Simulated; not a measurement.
# ClFH3NOSi (SMILES N[Si](O)(F)Cl): what the fields show

Input file:

```
crystal:
  periodic: [false, false, false]
  atoms:
    - {symbol: N, position_ang: [-0.731282, 0.739166, 0.597377]}
    - {symbol: Si, position_ang: [0.242615, -0.124384, -0.475791]}
    - {symbol: O, position_ang: [0.465195, -1.655750, 0.009021]}
    - {symbol: F, position_ang: [-0.349306, -0.283569, -1.935601]}
    - {symbol: Cl, position_ang: [1.981518, 0.922691, -0.663329]}
    - {symbol: H, position_ang: [-0.683331, 1.743200, 0.640719]}
    - {symbol: H, position_ang: [-1.633673, 0.387964, 0.874410]}
    - {symbol: H, position_ang: [0.800466, -1.786219, 0.897292]}
basis:
  gaussian: {orbitals: def2-TZVPP}
hamiltonian: {xc: pbe0, dispersion: d4}
output: {orbitals: {seedname: orbitals}}
```

Launched as:

```sh
dft run in.yaml --threads 4 --pin off --events-out ev --progress --plain --max-ram 10444MiB
```

Geometry: PBE0-D4/def2-TZVP.

These are results of RKS PBE0-D4/def2-TZVPP, not measurements.

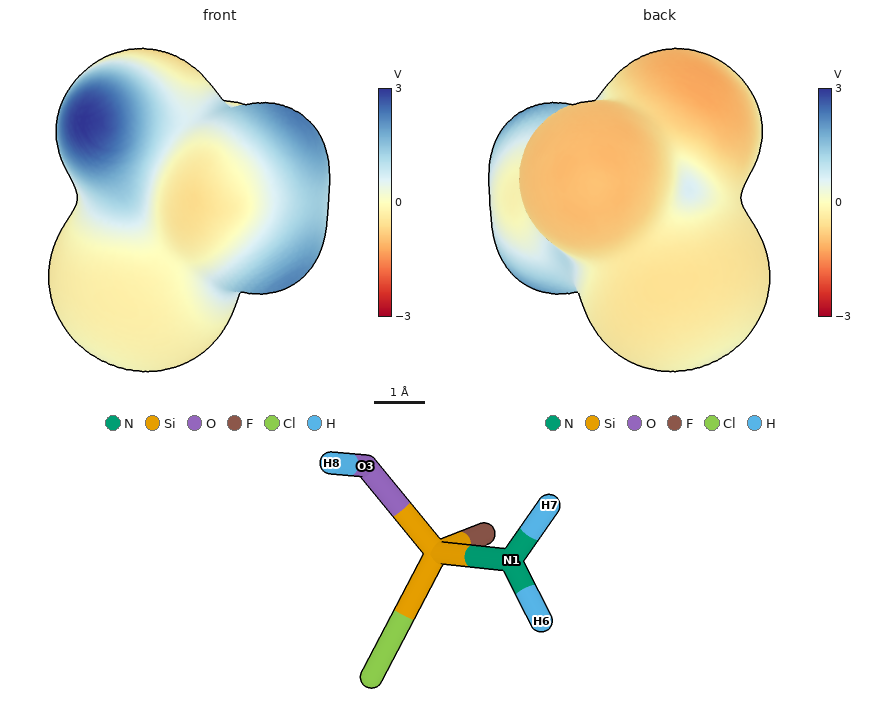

Figure 1. The molecular electrostatic potential painted on the density surface at 0.002 e/bohr³, seen from the front and from behind; the colour scale runs from red (negative) to blue (positive). The bare structure is drawn below in the same view.

Question: Which sites attract a positive test charge, and which a negative one?

Answer: A positive charge is drawn to the negative regions and a negative charge to the positive ones. The most negative region (about −1.2 V) lies over O3, the most positive (about +2.9 V) over H8. O3 is a likely acceptor of a hydrogen bond.

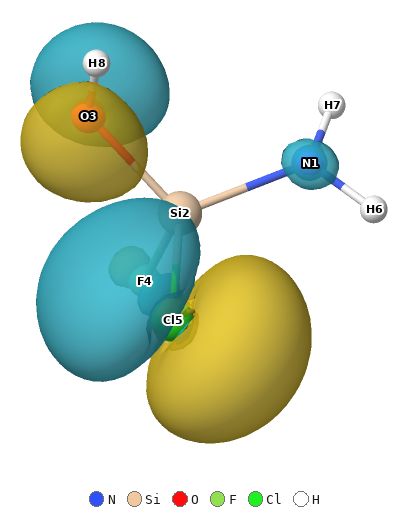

Figure 2. The HOMO−1 at ±0.1 Å⁻³ᐟ² (yellow and cyan are the two phases), seen at a tilt.

Question: What is the character of this orbital?

Answer: It lies mainly on Cl5 (about 70 %) and O3 (about 20 %); largely a lone pair of Cl5. Its energy is −9.37 eV.

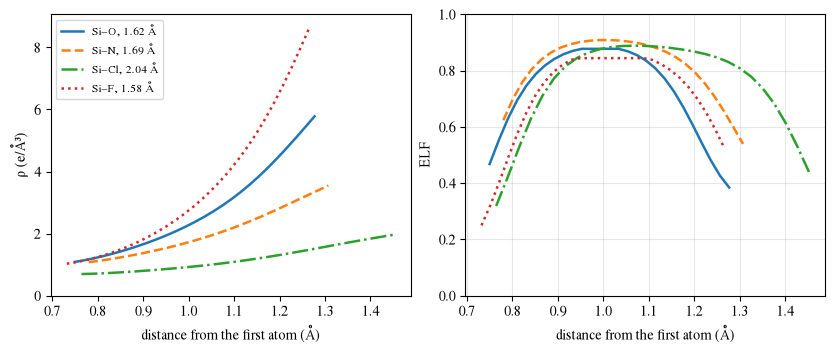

Figure 3. Electron density and electron localisation function along straight lines between neighbouring atoms. The curves leave out the atomic cores.

Question: What can be read from the curves?

Answer: Si–O (1.62 Å): the density is about 1.3 e/Å³ at the midpoint; the ELF peaks at about 0.90 between the atoms: a short, strongly polar bond.
Si–N (1.69 Å): ρ is about 1.2 e/Å³ halfway; the ELF peaks at about 0.90 between the atoms: a shared but strongly polarised pair.
Si–Cl (2.04 Å): ρ is about 0.95 e/Å³ halfway; the ELF peaks at about 0.90 between the atoms: a shared but strongly polarised pair.
Si–F (1.58 Å): the density is about 1.2 e/Å³ at the midpoint; the ELF peaks at about 0.85 in the valence shell of F, 0.6 Å from its nucleus, and is about 0.50 at the midpoint.

Cost: the PBE0-D4/def2-TZVPP single point behind this (8 atoms in its input) took 3.8 s on 4 threads of AMD EPYC 7R43. The host was shared, and the program was a development build.
